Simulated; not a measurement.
# Geometry relaxation, with input and output: GaNH₅O (part 1 of 2)

System: GaNH₅O, multiplicity 2.
Method: UKS B3LYP-D4/def2-SVP.

The input holds or restrains some coordinates. It belongs to a series of runs on one base structure; here: pulled along the bonds that form and break, towards end B. Figures and captions count atoms from 1; the log counts them from 0 in places.

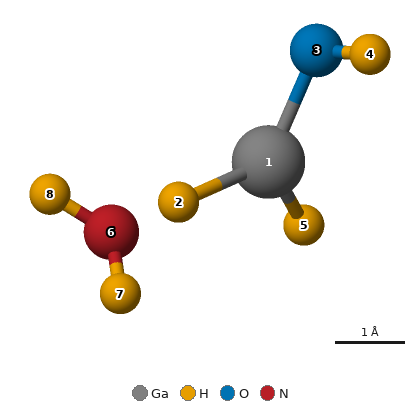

*The starting structure (ball-and-stick view, seen at a tilt; atoms are numbered from 1 in the order of the input). Sticks mark near contacts.*

Input file
```yaml
crystal:
  periodic: [false, false, false]
  atoms:
    - { symbol: Ga, position_ang: [0.0, 0.0, 0.0] }
    - { symbol: H, position_ang: [0.0, 0.0, 1.82] }
    - { symbol: O, position_ang: [1.5501, 0.0, -0.895] }
    - { symbol: H, position_ang: [1.85, -0.9519, -1.0499] }
    - { symbol: H, position_ang: [-1.3596, 0.0, -0.785] }
    - { symbol: "N", position_ang: [0.0, 0.0, 3.18] }
    - { symbol: H, position_ang: [-0.496, -0.7725, 3.71] }
    - { symbol: H, position_ang: [0.496, 0.7725, 3.71] }
magnetization:
  spin_polarized: true
  initial_magnetization: 1
basis:
  gaussian: { orbitals: def2-SVP }
hamiltonian:
  xc: b3lyp
  dispersion: d4
relax:
  f_tol: 0.15
  max_steps: 25
  restrain:
    - { distance: [1, 5], at: 1.06, k: 30.0 }
    - { distance: [0, 1], at: 2.77, k: 30.0 }
output:
  orbitals: {}
```

Run on 2 threads of Arm Neoverse V2, 24 GiB of memory available, shared host.

Launch command:
```bash
dft run input.yaml --threads 2 --pin off --max-ram 3072MiB --backend cpu --events-out ev --progress --plain --runs-dir out
```

Output
```
The last accepted step is kept in [file] (removed where the run ends without a failure and the disk answers)
Engine: dft, aarch64-unknown-linux-gnu
Functional definition: B3LYP
  parameter a0 = 0.2
  parameter ax = 0.72
  parameter ac = 0.81
  exchange = (1 - a0 - ax)*slater_x + ax*b88_x + a0*exact_x
  correlation = (1 - ac)*vwn_rpa_c + ac*lyp_c
915 factors; integrals over basis functions are off by at most 4.0e-4 eV
mean field evaluation 1: about -55974.0612 eV, gradient 5.5e1 eV
mean field evaluation 2: about -55891.7808 eV, gradient 1.2e2 eV
mean field evaluation 4: about -55984.9623 eV, gradient 1.4e1 eV
mean field evaluation 8: about -55985.7713 eV, gradient 2.5e-1 eV
mean field evaluation 16: about -55985.7721 eV, gradient 2.4e-4 eV
mean field -55985.77208983 eV, -2057.4391757820 hartree, gradient 1.2e-5 eV, S^2 0.756462; 2 other end points of the search recorded, 0 dependent functions left out
the calculation of the forces begins
reference -55985.77235054 eV, -2057.4391853628 hartree; 26, 25 occupied and 59, 60 virtual orbitals, 915 factors
relax step   1: F+E_penalty+E_count = -55985.92143211 eV  Δ(F+E_penalty+E_count) = +0.000e0 eV  max|allowed force component| = 3.771e0 eV/Å  E_restraint = 14.88750000 eV  max|allowed force component, restraints' pulls added| = 4.127e1 eV/Å  Δτ_max = 0.0000 Å  (56 SCF iters, accepted)
  distance H 1 - N 5 = 1.3600 Å
  distance Ga 0 - H 1 = 1.8200 Å
these checks for a lower state are left out or cut short: starts, cluster_reference, orbital_swaps, neighbouring_geometries, increment
915 factors; integrals over basis functions are off by at most 8.4e-4 eV
mean field evaluation 32: about -55986.5806 eV, gradient 1.3e-2 eV
mean field -55986.58703175 eV, -2057.4691243451 hartree, gradient 5.8e-5 eV, S^2 0.753345; 0 other end points of the search recorded, 0 dependent functions left out
[... from here on the field's lines of each further geometry are left out, up to the last ...]
relax step   2: F+E_penalty+E_count = -55986.73068294 eV  Δ(F+E_penalty+E_count) = -8.093e-1 eV  max|allowed force component| = 3.876e0 eV/Å  E_restraint = 5.72987757 eV  max|allowed force component, restraints' pulls added| = 2.509e1 eV/Å  Δτ_max = 0.1949 Å  (34 SCF iters, accepted)
relax step   3: F+E_penalty+E_count = -55987.00465829 eV  Δ(F+E_penalty+E_count) = -2.740e-1 eV  max|allowed force component| = 2.792e0 eV/Å  E_restraint = 1.30516711 eV  max|allowed force component, restraints' pulls added| = 6.153e0 eV/Å  Δτ_max = 0.1949 Å  (32 SCF iters, accepted)
relax step   4: F+E_penalty+E_count = -55987.24548607 eV  Δ(F+E_penalty+E_count) = -2.408e-1 eV  max|allowed force component| = 1.584e0 eV/Å  E_restraint = 0.04573139 eV  max|allowed force component, restraints' pulls added| = 1.140e0 eV/Å  Δτ_max = 0.1950 Å  (32 SCF iters, accepted)
relax step   5: F+E_penalty+E_count = -55987.47124363 eV  Δ(F+E_penalty+E_count) = -2.258e-1 eV  max|allowed force component| = 1.223e0 eV/Å  E_restraint = 0.00815250 eV  max|allowed force component, restraints' pulls added| = 1.223e0 eV/Å  Δτ_max = 0.1948 Å  (31 SCF iters, accepted)
relax step   6: F+E_penalty+E_count = -55987.72500708 eV  Δ(F+E_penalty+E_count) = -2.538e-1 eV  max|allowed force component| = 1.134e0 eV/Å  E_restraint = 0.00587132 eV  max|allowed force component, restraints' pulls added| = 1.134e0 eV/Å  Δτ_max = 0.1997 Å  (34 SCF iters, accepted)
relax step   7: F+E_penalty+E_count = -55987.91177359 eV  Δ(F+E_penalty+E_count) = -1.868e-1 eV  max|allowed force component| = 8.200e-1 eV/Å  E_restraint = 0.00365409 eV  max|allowed force component, restraints' pulls added| = 3.258e-1 eV/Å  Δτ_max = 0.1995 Å  (33 SCF iters, accepted)
relax step   8: F+E_penalty+E_count = -55987.95006240 eV  Δ(F+E_penalty+E_count) = -3.829e-2 eV  max|allowed force component| = 6.882e-1 eV/Å  E_restraint = 0.00317043 eV  max|allowed force component, restraints' pulls added| = 3.116e-1 eV/Å  Δτ_max = 0.2000 Å  (31 SCF iters, accepted)
relax step   9: F+E_penalty+E_count = -55987.98455120 eV  Δ(F+E_penalty+E_count) = -3.449e-2 eV  max|allowed force component| = 6.820e-1 eV/Å  E_restraint = 0.00278650 eV  max|allowed force component, restraints' pulls added| = 4.007e-1 eV/Å  Δτ_max = 0.1998 Å  (32 SCF iters, accepted)
relax step  10: F+E_penalty+E_count = -55988.03412028 eV  Δ(F+E_penalty+E_count) = -4.957e-2 eV  max|allowed force component| = 8.106e-1 eV/Å  E_restraint = 0.00156858 eV  max|allowed force component, restraints' pulls added| = 6.751e-1 eV/Å  Δτ_max = 0.1974 Å  (31 SCF iters, accepted)
relax step  11: F+E_penalty+E_count = -55988.07241585 eV  Δ(F+E_penalty+E_count) = -3.830e-2 eV  max|allowed force component| = 1.211e0 eV/Å  E_restraint = 0.07978972 eV  max|allowed force component, restraints' pulls added| = 2.786e0 eV/Å  Δτ_max = 0.1947 Å  (32 SCF iters, rejected (line search))
relax step  12: F+E_penalty+E_count = -55988.09814826 eV  Δ(F+E_penalty+E_count) = -6.403e-2 eV  max|allowed force component| = 5.520e-1 eV/Å  E_restraint = 0.00594592 eV  max|allowed force component, restraints' pulls added| = 2.197e-1 eV/Å  Δτ_max = 0.0961 Å  (30 SCF iters, accepted)
relax step  13: F+E_penalty+E_count = -55988.15687359 eV  Δ(F+E_penalty+E_count) = -5.873e-2 eV  max|allowed force component| = 6.381e-1 eV/Å  E_restraint = 0.00521739 eV  max|allowed force component, restraints' pulls added| = 2.648e-1 eV/Å  Δτ_max = 0.0975 Å  (32 SCF iters, accepted)
relax step  14: F+E_penalty+E_count = -55988.25227096 eV  Δ(F+E_penalty+E_count) = -9.540e-2 eV  max|allowed force component| = 9.047e-1 eV/Å  E_restraint = 0.00233357 eV  max|allowed force component, restraints' pulls added| = 8.878e-1 eV/Å  Δτ_max = 0.1463 Å  (32 SCF iters, accepted)
relax step  15: F+E_penalty+E_count = -55988.40474299 eV  Δ(F+E_penalty+E_count) = -1.525e-1 eV  max|allowed force component| = 1.105e0 eV/Å  E_restraint = 0.00172049 eV  max|allowed force component, restraints' pulls added| = 1.202e0 eV/Å  Δτ_max = 0.1946 Å  (32 SCF iters, accepted)
relax step  16: F+E_penalty+E_count = -55988.56192391 eV  Δ(F+E_penalty+E_count) = -1.572e-1 eV  max|allowed force component| = 9.337e-1 eV/Å  E_restraint = 0.00099109 eV  max|allowed force component, restraints' pulls added| = 7.714e-1 eV/Å  Δτ_max = 0.1927 Å  (30 SCF iters, accepted)
relax step  17: F+E_penalty+E_count = -55988.66447011 eV  Δ(F+E_penalty+E_count) = -1.025e-1 eV  max|allowed force component| = 8.374e-1 eV/Å  E_restraint = 0.00189587 eV  max|allowed force component, restraints' pulls added| = 5.761e-1 eV/Å  Δτ_max = 0.1944 Å  (31 SCF iters, accepted)
relax step  18: F+E_penalty+E_count = -55988.71917549 eV  Δ(F+E_penalty+E_count) = -5.471e-2 eV  max|allowed force component| = 7.819e-1 eV/Å  E_restraint = 0.00311160 eV  max|allowed force component, restraints' pulls added| = 7.819e-1 eV/Å  Δτ_max = 0.1954 Å  (31 SCF iters, accepted)
relax step  19: F+E_penalty+E_count = -55988.75270983 eV  Δ(F+E_penalty+E_count) = -3.353e-2 eV  max|allowed force component| = 5.294e-1 eV/Å  E_restraint = 0.00642392 eV  max|allowed force component, restraints' pulls added| = 5.294e-1 eV/Å  Δτ_max = 0.0889 Å  (30 SCF iters, accepted)
relax step  20: F+E_penalty+E_count = -55988.76806954 eV  Δ(F+E_penalty+E_count) = -1.536e-2 eV  max|allowed force component| = 5.353e-1 eV/Å  E_restraint = 0.00703734 eV  max|allowed force component, restraints' pulls added| = 2.502e-1 eV/Å  Δτ_max = 0.1065 Å  (31 SCF iters, accepted)
the calculation of the forces begins
reference -55988.58329548 eV, -2057.5424856840 hartree; 26, 25 occupied and 59, 60 virtual orbitals, 915 factors
relax step  21: F+E_penalty+E_count = -55988.77105573 eV  Δ(F+E_penalty+E_count) = -2.986e-3 eV  max|allowed force component| = 5.195e-1 eV/Å  E_restraint = 0.00711665 eV  max|allowed force component, restraints' pulls added| = 4.959e-2 eV/Å  Δτ_max = 0.0357 Å  (28 SCF iters, accepted)
  distance H 1 - N 5 = 1.0382 Å
  distance Ga 0 - H 1 = 2.7692 Å
```

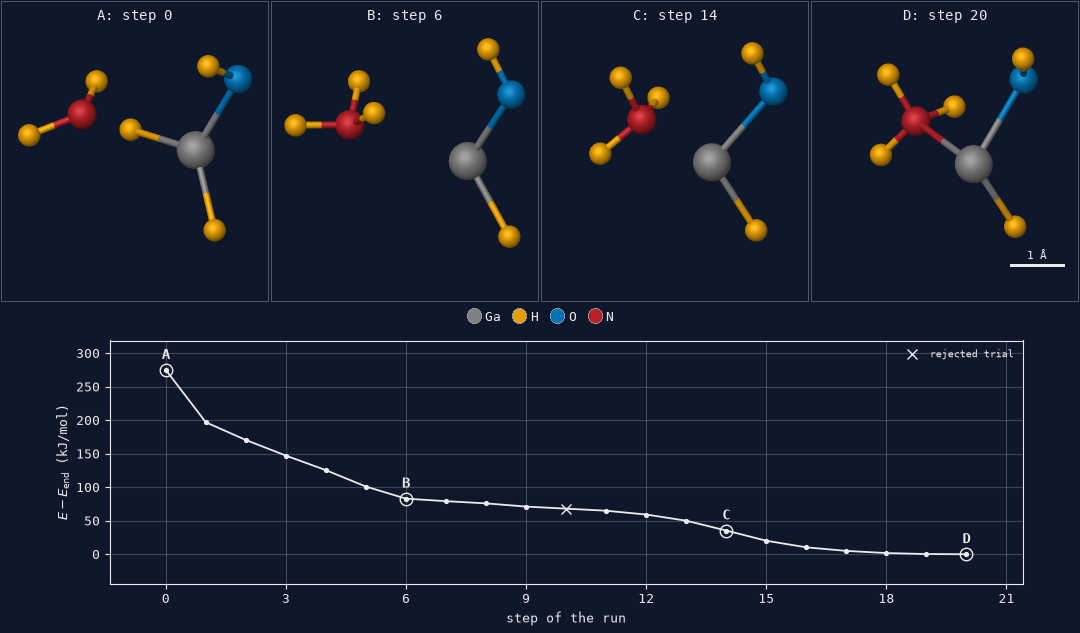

*Frames of the restrained relaxation (ball-and-stick view, seen at a tilt) above the curves, on which the letters mark them (the first geometry is step 0 here and step 1 in the log).*

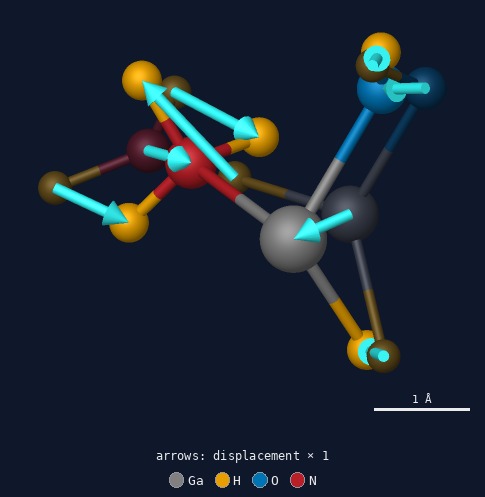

*Start (faint) and end (solid) with the displacements as teal arrows, at true length (ball-and-stick view, seen at a tilt). The two geometries are laid on each other by the best rigid fit.*

H2 moves most after the best rigid fit: 1.42 Å. Largest moves by element: H 1.42 Å, N 0.85 Å, O 0.73 Å, Ga 0.69 Å. Among the contacts that change: Ga1–N6 3.180 → 2.226 Å, Ga1–H2 1.820 → 2.769 Å, H2–N6 1.360 → 1.038 Å, Ga1–O3 1.790 → 1.840 Å. New bonds form: Ga1–N6 (3.18 → 2.23 Å), H2–N6 (1.36 → 1.04 Å). Among the angles that change: H7–N6–H8 120.0° → 107.9°, O3–Ga1–H5 120.0° → 114.3°, Ga1–O3–H4 109.5° → 113.4°. The energy falls by 274.9 kJ/mol in 20 geometry steps. The largest force component goes from 3.8 to 0.52 eV/Å. The line search rejected the trial step at point 10 (counted from 0) and went back. (Atoms are counted from 1 in the order of the input.)

```
915 factors; integrals over basis functions are off by at most 5.3e-4 eV
mean field -55988.58305855 eV, -2057.5424769769 hartree, gradient 3.9e-5 eV, S^2 0.752276; 1 other end points of the search recorded, 0 dependent functions left out
the calculation of the forces begins
reference -55988.58329548 eV, -2057.5424856840 hartree; 26, 25 occupied and 59, 60 virtual orbitals, 915 factors
Total energy: -55988.77129266 eV, -2057.5493944530 hartree
Atom 0 at    -0.289122    -0.585958     0.181447 Å, force    -0.006265     0.021429     0.064958 eV/Å
Atom 1 at     0.866441    -0.694128     2.695738 Å, force    -0.519469     0.342521    -0.279360 eV/Å
Atom 2 at     1.399305     0.048719    -0.180625 Å, force     0.022083     0.011105     0.022527 eV/Å
Atom 3 at     1.925428    -0.550045    -0.722756 Å, force     0.032522    -0.010175    -0.049585 eV/Å
Atom 4 at    -1.463597     0.504143    -0.008254 Å, force    -0.009762    -0.012772    -0.003003 eV/Å
Atom 5 at     0.047353    -0.163770     2.341138 Å, force     0.501526    -0.332241     0.270070 eV/Å
Atom 6 at    -0.735343    -0.339764     2.974007 Å, force    -0.019986     0.016669     0.000724 eV/Å
Atom 7 at     0.290035     0.828900     2.409406 Å, force    -0.000650    -0.036537    -0.026331 eV/Å
Dipole moment:     0.113905    -0.127085     0.884656 e Å
```

Trajectory as extended XYZ (Å, eV, eV/Å), 21 frames, from step=1 to step=21
```
8
Properties=species:S:1:pos:R:3:forces:R:3 step=1 energy=-55985.92143
Ga    0.0000    0.0000    0.0000   -0.1956   0.0486   0.2275
H     0.0000    0.0000    1.8200    0.0771   0.0313   3.7709
O     1.5501    0.0000   -0.8950    0.7811  -1.8707  -0.5191
H     1.8500   -0.9519   -1.0499   -0.2954   1.7665   0.2132
H    -1.3596    0.0000   -0.7850   -0.3421   0.0410  -0.2769
N     0.0000    0.0000    3.1800   -0.0579  -0.0011  -1.2769
H    -0.4960   -0.7725    3.7100    0.8707   1.3544  -1.0601
H     0.4960    0.7725    3.7100   -0.8380  -1.3700  -1.0786
8
Properties=species:S:1:pos:R:3:forces:R:3 step=2 energy=-55986.73068
Ga   -0.0091    0.0008   -0.1446   -0.1727   0.1561   1.5876
H     0.0006    0.0003    2.0149    0.0455   0.0141   3.8758
O     1.5691   -0.0077   -0.9087    1.3085  -1.1520  -1.0103
H     1.8512   -0.9456   -1.0500    0.0622   0.9689   0.0308
H    -1.3712    0.0004   -0.7957   -1.2215   0.0271  -0.9590
N    -0.0005    0.0001    3.1716   -0.0253  -0.0114  -1.6829
H    -0.4898   -0.7630    3.7014    0.7888   1.2414  -0.9124
H     0.4902    0.7628    3.7012   -0.7855  -1.2442  -0.9297
8
Properties=species:S:1:pos:R:3:forces:R:3 step=3 energy=-55987.00466
Ga   -0.0146    0.0063   -0.2785   -0.3088   0.2527   2.2948
H     0.0040   -0.0001    2.2098    0.0434   0.0008  -1.9051
O     1.5948   -0.0166   -0.9321    1.4487  -0.3419  -1.1782
H     1.8597   -0.9421   -1.0528    0.3964   0.0874  -0.1224
H    -1.4026    0.0008   -0.8230   -1.5499   0.0040  -1.2468
N    -0.0003   -0.0002    3.1820   -0.0353   0.0006   2.7921
H    -0.4786   -0.7447    3.6925    0.3585   0.5610  -0.3146
H     0.4782    0.7447    3.6922   -0.3530  -0.5646  -0.3200
8
Properties=species:S:1:pos:R:3:forces:R:3 step=4 energy=-55987.24549
Ga   -0.0297    0.0398   -0.4182   -0.3083   0.1969   1.5842
H     0.0177   -0.0070    2.3068    0.0181   0.0063   0.8102
O     1.6107   -0.0334   -1.0851    0.7007  -0.6378  -0.7726
H     1.9254   -0.9591   -1.0724    0.1529   0.4394  -0.0655
H    -1.4737    0.0036   -1.0045   -0.5527  -0.0036  -0.8035
N    -0.0076    0.0043    3.3333   -0.0649   0.0315  -1.5438
H    -0.4707   -0.7310    3.8146   -0.2217  -0.4007   0.3950
H     0.4684    0.7308    3.8155    0.2759   0.3680   0.3959
```
